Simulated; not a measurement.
# Molecular dynamics of CH$_{8}$O$_{2}$Si$_{2}$ (part 1 of 4)

CH$_{8}$O$_{2}$Si$_{2}$, computed with RKS PBE-D4/def2-SVP.

It belongs to a series of runs on one base structure; here: dynamics from the highest image of the converged band. Figures and captions count atoms from 1; the log counts them from 0 in places.

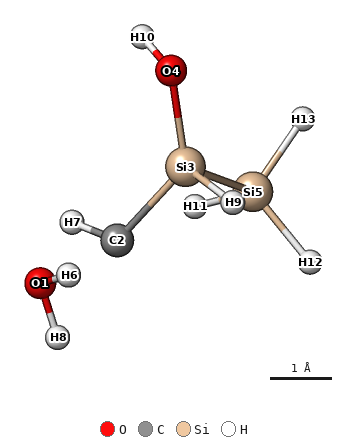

The structure as given in the input (ball-and-stick view, seen at a tilt; atoms are numbered from 1 in the order of the input). Bond lengths as drawn: C–H 1.11 Å, C–Si 1.81 Å, H–O 0.97 to 0.98 Å, H–Si 1.50 to 1.52 Å, O–Si 1.70 Å and Si–Si 2.38 Å.

**Input file**
```yaml
crystal:
  periodic: [false, false, false]
  atoms:
    - { symbol: O, position_ang: [-2.493054, 0.958946, 0.510268] }
    - { symbol: C, position_ang: [-1.022016, -0.084965, -0.071876] }
    - { symbol: Si, position_ang: [0.602546, 0.629157, 0.25881] }
    - { symbol: O, position_ang: [1.409457, 1.977664, -0.389196] }
    - { symbol: Si, position_ang: [1.26661, -1.578837, -0.329919] }
    - { symbol: H, position_ang: [-2.07321, 1.478217, 1.228822] }
    - { symbol: H, position_ang: [-1.386877, -0.193021, -1.114723] }
    - { symbol: H, position_ang: [-2.833273, 0.168811, 0.978931] }
    - { symbol: H, position_ang: [0.796995, 0.851467, 1.733038] }
    - { symbol: H, position_ang: [1.414152, 1.993712, -1.363617] }
    - { symbol: H, position_ang: [0.40258, -2.166329, -1.415482] }
    - { symbol: H, position_ang: [1.255962, -2.49381, 0.865536] }
    - { symbol: H, position_ang: [2.680527, -1.576012, -0.875892] }
basis:
  gaussian: { orbitals: def2-SVP }
hamiltonian:
  xc: pbe
  dispersion: d4
md:
  timestep: 0.5
  n_steps: 200
  ensemble: nve
  temperature: 300.0
  initial_velocities: maxwell_boltzmann
  seed: 6725
```

Launch command:
```bash
dft run input.yaml --threads 2 --pin off --max-ram 3072MiB --backend cpu --events-out ev --progress --plain --runs-dir out
```

**What the program printed**
```
Engine: dft, x86_64-unknown-linux-gnu
Functional definition: PBE
  parameter kappa = 0.804
  parameter beta = 0.06672455060314922
  exchange = pbe_x(kappa = kappa, mu = beta*pi^2/3)
  correlation = pbe_c(beta = beta)
1300 factors; their error is unknown
mean field evaluation 1: about -20979.9840 eV, gradient 7.3e1 eV
mean field evaluation 2: about -20939.8714 eV, gradient 1.5e2 eV
mean field evaluation 4: about -20990.1946 eV, gradient 1.4e1 eV
mean field evaluation 8: about -20990.8332 eV, gradient 3.2e-1 eV
mean field evaluation 16: about -20990.7479 eV, gradient 4.2e-4 eV
mean field -20990.74788208 eV, -771.3957566265 hartree, gradient 4.0e-5 eV, S^2 0.000000; 0 other end points of the search recorded, 0 dependent functions left out
the calculation of the forces begins
reference -20990.74792205 eV, -771.3957580953 hartree; 29, 29 occupied and 89, 89 virtual orbitals, 1300 factors
md step     0: t =     0.00 fs  T =   300.0 K  F+E_penalty+E_count = -20991.02426729 eV  E_kin = 0.426558 eV  conserved = -20990.59770930 eV  (29 SCF iters)
these checks for a lower state are left out or cut short: starts, cluster_reference, orbital_swaps, neighbouring_geometries, increment
1300 factors; their error is unknown
mean field -20990.74049312 eV, -771.3954850873 hartree, gradient 2.7e-5 eV, S^2 0.000000; 0 other end points of the search recorded, 0 dependent functions left out
the calculation of the forces begins
reference -20990.74053321 eV, -771.3954865605 hartree; 29, 29 occupied and 89, 89 virtual orbitals, 1300 factors
md step     1: t =     0.50 fs  T =   294.9 K  F+E_penalty+E_count = -20991.01682469 eV  E_kin = 0.419269 eV  conserved = -20990.59755546 eV  (32 SCF iters, 3 dispersion substeps)
[... from here on the SCF iterations and repeated set-up lines of each step are left out, up to the last step ...]
md step     2: t =     1.00 fs  T =   280.8 K  F+E_penalty+E_count = -20990.99646114 eV  E_kin = 0.399312 eV  conserved = -20990.59714881 eV  (32 SCF iters, 3 dispersion substeps)
md step     3: t =     1.50 fs  T =   262.2 K  F+E_penalty+E_count = -20990.96950849 eV  E_kin = 0.372844 eV  conserved = -20990.59666458 eV  (33 SCF iters, 3 dispersion substeps)
md step     4: t =     2.00 fs  T =   244.2 K  F+E_penalty+E_count = -20990.94351290 eV  E_kin = 0.347212 eV  conserved = -20990.59630060 eV  (34 SCF iters, 3 dispersion substeps)
md step     5: t =     2.50 fs  T =   230.7 K  F+E_penalty+E_count = -20990.92416053 eV  E_kin = 0.327970 eV  conserved = -20990.59619064 eV  (32 SCF iters, 3 dispersion substeps)
md step     6: t =     3.00 fs  T =   222.8 K  F+E_penalty+E_count = -20990.91319252 eV  E_kin = 0.316846 eV  conserved = -20990.59634606 eV  (32 SCF iters, 3 dispersion substeps)
md step     7: t =     3.50 fs  T =   219.1 K  F+E_penalty+E_count = -20990.90820329 eV  E_kin = 0.311539 eV  conserved = -20990.59666397 eV  (33 SCF iters, 3 dispersion substeps)
md step     8: t =     4.00 fs  T =   216.1 K  F+E_penalty+E_count = -20990.90422307 eV  E_kin = 0.307236 eV  conserved = -20990.59698657 eV  (33 SCF iters, 3 dispersion substeps)
md step     9: t =     4.50 fs  T =   210.3 K  F+E_penalty+E_count = -20990.89618559 eV  E_kin = 0.299017 eV  conserved = -20990.59716810 eV  (33 SCF iters, 3 dispersion substeps)
md step    10: t =     5.00 fs  T =   199.8 K  F+E_penalty+E_count = -20990.88124650 eV  E_kin = 0.284128 eV  conserved = -20990.59711829 eV  (32 SCF iters, 3 dispersion substeps)
md step    11: t =     5.50 fs  T =   185.2 K  F+E_penalty+E_count = -20990.86020387 eV  E_kin = 0.263368 eV  conserved = -20990.59683621 eV  (32 SCF iters, 3 dispersion substeps)
md step    12: t =     6.00 fs  T =   169.5 K  F+E_penalty+E_count = -20990.83745881 eV  E_kin = 0.241022 eV  conserved = -20990.59643666 eV  (33 SCF iters, 3 dispersion substeps)
md step    13: t =     6.50 fs  T =   156.9 K  F+E_penalty+E_count = -20990.81917224 eV  E_kin = 0.223045 eV  conserved = -20990.59612701 eV  (32 SCF iters, 3 dispersion substeps)
md step    14: t =     7.00 fs  T =   150.5 K  F+E_penalty+E_count = -20990.81007149 eV  E_kin = 0.213973 eV  conserved = -20990.59609847 eV  (32 SCF iters, 3 dispersion substeps)
md step    15: t =     7.50 fs  T =   150.6 K  F+E_penalty+E_count = -20990.81057991 eV  E_kin = 0.214192 eV  conserved = -20990.59638808 eV  (32 SCF iters, 3 dispersion substeps)
md step    16: t =     8.00 fs  T =   154.3 K  F+E_penalty+E_count = -20990.81627068 eV  E_kin = 0.219428 eV  conserved = -20990.59684261 eV  (32 SCF iters, 3 dispersion substeps)
md step    17: t =     8.50 fs  T =   156.8 K  F+E_penalty+E_count = -20990.82016867 eV  E_kin = 0.222944 eV  conserved = -20990.59722516 eV  (30 SCF iters, 3 dispersion substeps)
md step    18: t =     9.00 fs  T =   154.0 K  F+E_penalty+E_count = -20990.81637553 eV  E_kin = 0.219021 eV  conserved = -20990.59735409 eV  (31 SCF iters, 3 dispersion substeps)
md step    19: t =     9.50 fs  T =   144.7 K  F+E_penalty+E_count = -20990.80288966 eV  E_kin = 0.205707 eV  conserved = -20990.59718222 eV  (33 SCF iters, 3 dispersion substeps)
md step    20: t =    10.00 fs  T =   130.5 K  F+E_penalty+E_count = -20990.78240185 eV  E_kin = 0.185613 eV  conserved = -20990.59678904 eV  (33 SCF iters, 3 dispersion substeps)
md step    21: t =    10.50 fs  T =   115.9 K  F+E_penalty+E_count = -20990.76106914 eV  E_kin = 0.164730 eV  conserved = -20990.59633913 eV  (33 SCF iters, 3 dispersion substeps)
md step    22: t =    11.00 fs  T =   105.4 K  F+E_penalty+E_count = -20990.74593004 eV  E_kin = 0.149912 eV  conserved = -20990.59601797 eV  (32 SCF iters, 3 dispersion substeps)
md step    23: t =    11.50 fs  T =   102.7 K  F+E_penalty+E_count = -20990.74200510 eV  E_kin = 0.146051 eV  conserved = -20990.59595420 eV  (32 SCF iters, 3 dispersion substeps)
md step    24: t =    12.00 fs  T =   108.4 K  F+E_penalty+E_count = -20990.75030361 eV  E_kin = 0.154143 eV  conserved = -20990.59616043 eV  (33 SCF iters, 3 dispersion substeps)
md step    25: t =    12.50 fs  T =   120.3 K  F+E_penalty+E_count = -20990.76762055 eV  E_kin = 0.171086 eV  conserved = -20990.59653495 eV  (32 SCF iters, 3 dispersion substeps)
md step    26: t =    13.00 fs  T =   134.5 K  F+E_penalty+E_count = -20990.78811532 eV  E_kin = 0.191200 eV  conserved = -20990.59691566 eV  (32 SCF iters, 3 dispersion substeps)
md step    27: t =    13.50 fs  T =   146.8 K  F+E_penalty+E_count = -20990.80585234 eV  E_kin = 0.208704 eV  conserved = -20990.59714825 eV  (32 SCF iters, 3 dispersion substeps)
md step    28: t =    14.00 fs  T =   154.8 K  F+E_penalty+E_count = -20990.81723412 eV  E_kin = 0.220093 eV  conserved = -20990.59714128 eV  (31 SCF iters, 3 dispersion substeps)
md step    29: t =    14.50 fs  T =   158.6 K  F+E_penalty+E_count = -20990.82240202 eV  E_kin = 0.225490 eV  conserved = -20990.59691199 eV  (33 SCF iters, 3 dispersion substeps)
md step    30: t =    15.00 fs  T =   160.6 K  F+E_penalty+E_count = -20990.82489607 eV  E_kin = 0.228293 eV  conserved = -20990.59660336 eV  (33 SCF iters, 3 dispersion substeps)
md step    31: t =    15.50 fs  T =   163.9 K  F+E_penalty+E_count = -20990.82941576 eV  E_kin = 0.232995 eV  conserved = -20990.59642072 eV  (32 SCF iters, 3 dispersion substeps)
md step    32: t =    16.00 fs  T =   170.3 K  F+E_penalty+E_count = -20990.83870365 eV  E_kin = 0.242206 eV  conserved = -20990.59649792 eV  (32 SCF iters, 3 dispersion substeps)
md step    33: t =    16.50 fs  T =   179.2 K  F+E_penalty+E_count = -20990.85155433 eV  E_kin = 0.254761 eV  conserved = -20990.59679311 eV  (31 SCF iters, 3 dispersion substeps)
md step    34: t =    17.00 fs  T =   187.3 K  F+E_penalty+E_count = -20990.86341720 eV  E_kin = 0.266289 eV  conserved = -20990.59712792 eV  (32 SCF iters, 3 dispersion substeps)
md step    35: t =    17.50 fs  T =   191.1 K  F+E_penalty+E_count = -20990.86908214 eV  E_kin = 0.271766 eV  conserved = -20990.59731575 eV  (32 SCF iters, 3 dispersion substeps)
md step    36: t =    18.00 fs  T =   188.7 K  F+E_penalty+E_count = -20990.86555948 eV  E_kin = 0.268295 eV  conserved = -20990.59726447 eV  (30 SCF iters, 3 dispersion substeps)
md step    37: t =    18.50 fs  T =   180.5 K  F+E_penalty+E_count = -20990.85358375 eV  E_kin = 0.256590 eV  conserved = -20990.59699404 eV  (33 SCF iters, 3 dispersion substeps)
md step    38: t =    19.00 fs  T =   169.3 K  F+E_penalty+E_count = -20990.83735700 eV  E_kin = 0.240750 eV  conserved = -20990.59660706 eV  (32 SCF iters, 3 dispersion substeps)
md step    39: t =    19.50 fs  T =   159.4 K  F+E_penalty+E_count = -20990.82291710 eV  E_kin = 0.226662 eV  conserved = -20990.59625541 eV  (33 SCF iters, 3 dispersion substeps)
md step    40: t =    20.00 fs  T =   154.5 K  F+E_penalty+E_count = -20990.81573997 eV  E_kin = 0.219652 eV  conserved = -20990.59608822 eV  (34 SCF iters, 3 dispersion substeps)
md step    41: t =    20.50 fs  T =   156.3 K  F+E_penalty+E_count = -20990.81841179 eV  E_kin = 0.222225 eV  conserved = -20990.59618710 eV  (33 SCF iters, 3 dispersion substeps)
md step    42: t =    21.00 fs  T =   163.8 K  F+E_penalty+E_count = -20990.82937725 eV  E_kin = 0.232859 eV  conserved = -20990.59651859 eV  (35 SCF iters, 3 dispersion substeps)
md step    43: t =    21.50 fs  T =   173.4 K  F+E_penalty+E_count = -20990.84346952 eV  E_kin = 0.246525 eV  conserved = -20990.59694451 eV  (33 SCF iters, 3 dispersion substeps)
md step    44: t =    22.00 fs  T =   180.6 K  F+E_penalty+E_count = -20990.85406047 eV  E_kin = 0.256775 eV  conserved = -20990.59728516 eV  (33 SCF iters, 3 dispersion substeps)
md step    45: t =    22.50 fs  T =   181.8 K  F+E_penalty+E_count = -20990.85585929 eV  E_kin = 0.258462 eV  conserved = -20990.59739720 eV  (33 SCF iters, 3 dispersion substeps)
md step    46: t =    23.00 fs  T =   175.8 K  F+E_penalty+E_count = -20990.84715727 eV  E_kin = 0.249927 eV  conserved = -20990.59722988 eV  (32 SCF iters, 3 dispersion substeps)
md step    47: t =    23.50 fs  T =   164.4 K  F+E_penalty+E_count = -20990.83058907 eV  E_kin = 0.233731 eV  conserved = -20990.59685825 eV  (32 SCF iters, 3 dispersion substeps)
md step    48: t =    24.00 fs  T =   151.5 K  F+E_penalty+E_count = -20990.81193143 eV  E_kin = 0.215464 eV  conserved = -20990.59646716 eV  (33 SCF iters, 3 dispersion substeps)
md step    49: t =    24.50 fs  T =   141.3 K  F+E_penalty+E_count = -20990.79724211 eV  E_kin = 0.200979 eV  conserved = -20990.59626264 eV  (32 SCF iters, 3 dispersion substeps)
md step    50: t =    25.00 fs  T =   136.0 K  F+E_penalty+E_count = -20990.78971563 eV  E_kin = 0.193371 eV  conserved = -20990.59634441 eV  (33 SCF iters, 3 dispersion substeps)
md step    51: t =    25.50 fs  T =   134.7 K  F+E_penalty+E_count = -20990.78816148 eV  E_kin = 0.191521 eV  conserved = -20990.59664057 eV  (32 SCF iters, 3 dispersion substeps)
md step    52: t =    26.00 fs  T =   134.4 K  F+E_penalty+E_count = -20990.78807039 eV  E_kin = 0.191107 eV  conserved = -20990.59696349 eV  (32 SCF iters, 3 dispersion substeps)
md step    53: t =    26.50 fs  T =   131.7 K  F+E_penalty+E_count = -20990.78443300 eV  E_kin = 0.187295 eV  conserved = -20990.59713786 eV  (33 SCF iters, 3 dispersion substeps)
md step    54: t =    27.00 fs  T =   124.8 K  F+E_penalty+E_count = -20990.77447486 eV  E_kin = 0.177394 eV  conserved = -20990.59708042 eV  (34 SCF iters, 3 dispersion substeps)
md step    55: t =    27.50 fs  T =   114.1 K  F+E_penalty+E_count = -20990.75901885 eV  E_kin = 0.162207 eV  conserved = -20990.59681203 eV  (31 SCF iters, 3 dispersion substeps)
md step    56: t =    28.00 fs  T =   102.5 K  F+E_penalty+E_count = -20990.74221222 eV  E_kin = 0.145780 eV  conserved = -20990.59643242 eV  (33 SCF iters, 3 dispersion substeps)
md step    57: t =    28.50 fs  T =    94.1 K  F+E_penalty+E_count = -20990.72995799 eV  E_kin = 0.133868 eV  conserved = -20990.59608990 eV  (34 SCF iters, 3 dispersion substeps)
md step    58: t =    29.00 fs  T =    92.6 K  F+E_penalty+E_count = -20990.72757281 eV  E_kin = 0.131638 eV  conserved = -20990.59593474 eV  (33 SCF iters, 3 dispersion substeps)
md step    59: t =    29.50 fs  T =    99.4 K  F+E_penalty+E_count = -20990.73744200 eV  E_kin = 0.141388 eV  conserved = -20990.59605408 eV  (33 SCF iters, 3 dispersion substeps)
md step    60: t =    30.00 fs  T =   113.4 K  F+E_penalty+E_count = -20990.75768981 eV  E_kin = 0.161272 eV  conserved = -20990.59641809 eV  (33 SCF iters, 3 dispersion substeps)
md step    61: t =    30.50 fs  T =   130.6 K  F+E_penalty+E_count = -20990.78264833 eV  E_kin = 0.185761 eV  conserved = -20990.59688694 eV  (32 SCF iters, 3 dispersion substeps)
md step    62: t =    31.00 fs  T =   146.1 K  F+E_penalty+E_count = -20990.80503140 eV  E_kin = 0.207758 eV  conserved = -20990.59727341 eV  (32 SCF iters, 3 dispersion substeps)
md step    63: t =    31.50 fs  T =   155.7 K  F+E_penalty+E_count = -20990.81885416 eV  E_kin = 0.221431 eV  conserved = -20990.59742338 eV  (32 SCF iters, 3 dispersion substeps)
md step    64: t =    32.00 fs  T =   157.9 K  F+E_penalty+E_count = -20990.82184910 eV  E_kin = 0.224575 eV  conserved = -20990.59727424 eV  (32 SCF iters, 3 dispersion substeps)
md step    65: t =    32.50 fs  T =   154.4 K  F+E_penalty+E_count = -20990.81639578 eV  E_kin = 0.219503 eV  conserved = -20990.59689288 eV  (33 SCF iters, 3 dispersion substeps)
md step    66: t =    33.00 fs  T =   149.1 K  F+E_penalty+E_count = -20990.80843272 eV  E_kin = 0.211970 eV  conserved = -20990.59646297 eV  (34 SCF iters, 3 dispersion substeps)
md step    67: t =    33.50 fs  T =   146.6 K  F+E_penalty+E_count = -20990.80460570 eV  E_kin = 0.208406 eV  conserved = -20990.59619998 eV  (33 SCF iters, 3 dispersion substeps)
md step    68: t =    34.00 fs  T =   149.6 K  F+E_penalty+E_count = -20990.80897387 eV  E_kin = 0.212749 eV  conserved = -20990.59622532 eV  (34 SCF iters, 3 dispersion substeps)
md step    69: t =    34.50 fs  T =   158.0 K  F+E_penalty+E_count = -20990.82116394 eV  E_kin = 0.224671 eV  conserved = -20990.59649324 eV  (33 SCF iters, 3 dispersion substeps)
md step    70: t =    35.00 fs  T =   168.9 K  F+E_penalty+E_count = -20990.83703628 eV  E_kin = 0.240197 eV  conserved = -20990.59683892 eV  (33 SCF iters, 3 dispersion substeps)
md step    71: t =    35.50 fs  T =   178.7 K  F+E_penalty+E_count = -20990.85118825 eV  E_kin = 0.254098 eV  conserved = -20990.59709008 eV  (33 SCF iters, 3 dispersion substeps)
md step    72: t =    36.00 fs  T =   184.6 K  F+E_penalty+E_count = -20990.85963926 eV  E_kin = 0.262492 eV  conserved = -20990.59714766 eV  (32 SCF iters, 3 dispersion substeps)
md step    73: t =    36.50 fs  T =   186.0 K  F+E_penalty+E_count = -20990.86143838 eV  E_kin = 0.264436 eV  conserved = -20990.59700270 eV  (33 SCF iters, 3 dispersion substeps)
md step    74: t =    37.00 fs  T =   184.3 K  F+E_penalty+E_count = -20990.85883810 eV  E_kin = 0.262113 eV  conserved = -20990.59672470 eV  (32 SCF iters, 3 dispersion substeps)
md step    75: t =    37.50 fs  T =   182.7 K  F+E_penalty+E_count = -20990.85618017 eV  E_kin = 0.259737 eV  conserved = -20990.59644283 eV  (32 SCF iters, 3 dispersion substeps)
md step    76: t =    38.00 fs  T =   183.9 K  F+E_penalty+E_count = -20990.85784570 eV  E_kin = 0.261543 eV  conserved = -20990.59630284 eV  (34 SCF iters, 3 dispersion substeps)
md step    77: t =    38.50 fs  T =   189.6 K  F+E_penalty+E_count = -20990.86598455 eV  E_kin = 0.269588 eV  conserved = -20990.59639677 eV  (33 SCF iters, 3 dispersion substeps)
md step    78: t =    39.00 fs  T =   198.6 K  F+E_penalty+E_count = -20990.87910886 eV  E_kin = 0.282404 eV  conserved = -20990.59670486 eV  (33 SCF iters, 3 dispersion substeps)
md step    79: t =    39.50 fs  T =   207.7 K  F+E_penalty+E_count = -20990.89242477 eV  E_kin = 0.295328 eV  conserved = -20990.59709706 eV  (33 SCF iters, 3 dispersion substeps)
md step    80: t =    40.00 fs  T =   212.7 K  F+E_penalty+E_count = -20990.89986482 eV  E_kin = 0.302471 eV  conserved = -20990.59739384 eV  (33 SCF iters, 3 dispersion substeps)
md step    81: t =    40.50 fs  T =   210.6 K  F+E_penalty+E_count = -20990.89686843 eV  E_kin = 0.299418 eV  conserved = -20990.59745056 eV  (33 SCF iters, 3 dispersion substeps)
md step    82: t =    41.00 fs  T =   200.7 K  F+E_penalty+E_count = -20990.88263356 eV  E_kin = 0.285414 eV  conserved = -20990.59721935 eV  (33 SCF iters, 3 dispersion substeps)
md step    83: t =    41.50 fs  T =   185.7 K  F+E_penalty+E_count = -20990.86081493 eV  E_kin = 0.264028 eV  conserved = -20990.59678702 eV  (34 SCF iters, 3 dispersion substeps)
md step    84: t =    42.00 fs  T =   170.0 K  F+E_penalty+E_count = -20990.83812384 eV  E_kin = 0.241767 eV  conserved = -20990.59635728 eV  (34 SCF iters, 3 dispersion substeps)
md step    85: t =    42.50 fs  T =   158.3 K  F+E_penalty+E_count = -20990.82119001 eV  E_kin = 0.225043 eV  conserved = -20990.59614660 eV  (34 SCF iters, 3 dispersion substeps)
md step    86: t =    43.00 fs  T =   152.6 K  F+E_penalty+E_count = -20990.81327933 eV  E_kin = 0.217035 eV  conserved = -20990.59624483 eV  (33 SCF iters, 3 dispersion substeps)
md step    87: t =    43.50 fs  T =   152.2 K  F+E_penalty+E_count = -20990.81293440 eV  E_kin = 0.216378 eV  conserved = -20990.59655676 eV  (33 SCF iters, 3 dispersion substeps)
md step    88: t =    44.00 fs  T =   153.7 K  F+E_penalty+E_count = -20990.81538327 eV  E_kin = 0.218499 eV  conserved = -20990.59688379 eV  (33 SCF iters, 3 dispersion substeps)
md step    89: t =    44.50 fs  T =   153.7 K  F+E_penalty+E_count = -20990.81554966 eV  E_kin = 0.218493 eV  conserved = -20990.59705712 eV  (33 SCF iters, 3 dispersion substeps)
md step    90: t =    45.00 fs  T =   150.3 K  F+E_penalty+E_count = -20990.81068673 eV  E_kin = 0.213674 eV  conserved = -20990.59701259 eV  (33 SCF iters, 3 dispersion substeps)
md step    91: t =    45.50 fs  T =   143.9 K  F+E_penalty+E_count = -20990.80145235 eV  E_kin = 0.204667 eV  conserved = -20990.59678582 eV  (33 SCF iters, 3 dispersion substeps)
md step    92: t =    46.00 fs  T =   137.1 K  F+E_penalty+E_count = -20990.79138699 eV  E_kin = 0.194906 eV  conserved = -20990.59648133 eV  (33 SCF iters, 3 dispersion substeps)
md step    93: t =    46.50 fs  T =   132.9 K  F+E_penalty+E_count = -20990.78525054 eV  E_kin = 0.189011 eV  conserved = -20990.59623947 eV  (33 SCF iters, 3 dispersion substeps)
md step    94: t =    47.00 fs  T =   134.0 K  F+E_penalty+E_count = -20990.78678904 eV  E_kin = 0.190600 eV  conserved = -20990.59618929 eV  (30 SCF iters, 3 dispersion substeps)
md step    95: t =    47.50 fs  T =   140.9 K  F+E_penalty+E_count = -20990.79673287 eV  E_kin = 0.200350 eV  conserved = -20990.59638319 eV  (34 SCF iters, 3 dispersion substeps)
md step    96: t =    48.00 fs  T =   151.4 K  F+E_penalty+E_count = -20990.81202963 eV  E_kin = 0.215279 eV  conserved = -20990.59675058 eV  (33 SCF iters, 3 dispersion substeps)
md step    97: t =    48.50 fs  T =   161.6 K  F+E_penalty+E_count = -20990.82694342 eV  E_kin = 0.229818 eV  conserved = -20990.59712506 eV  (34 SCF iters, 3 dispersion substeps)
md step    98: t =    49.00 fs  T =   167.6 K  F+E_penalty+E_count = -20990.83564613 eV  E_kin = 0.238325 eV  conserved = -20990.59732145 eV  (32 SCF iters, 3 dispersion substeps)
```

Timing: the PBE-D4/def2-SVP dynamics run behind this (13 atoms in its input) took 6.8 min of wall time on 2 threads of AMD EPYC 7R43 (Zen 3), with a peak memory of 0.17 GiB. The host was shared, so the time is rough. The program was a development build.
